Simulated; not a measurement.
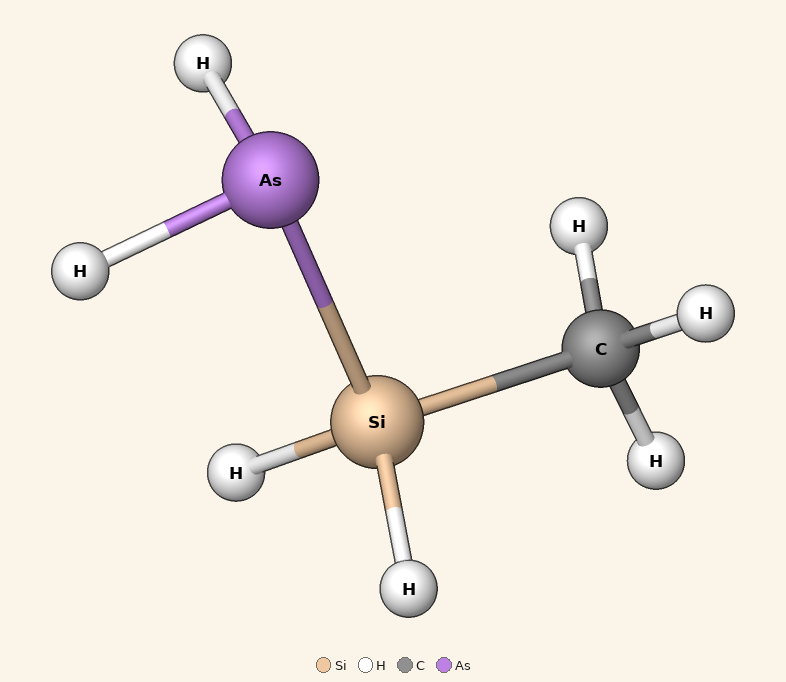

Harmonic vibrations computed with RKS PBE0-D4/def2-TZVP at a stationary point of the same level.

Question: Minimum or transition state?

Answer: A minimum: no imaginary frequency, and the lowest mode lies at 116 cm⁻¹.

Question: List the wavenumbers.

Answer: 24 modes: 116, 146, 161, 356, 427, 537, 569, 686, 700, 758, 881, 884, 945, 982, 1276, 1450, 1451, 2202, 2205, 2215, 2220, 3052, 3137, 3140 cm⁻¹.

The PBE0-D4/def2-TZVP vibrational analysis behind this (10 atoms in its input) took 49 s on 8 threads of Arm Neoverse V2. The host was shared, and the program was a development build.
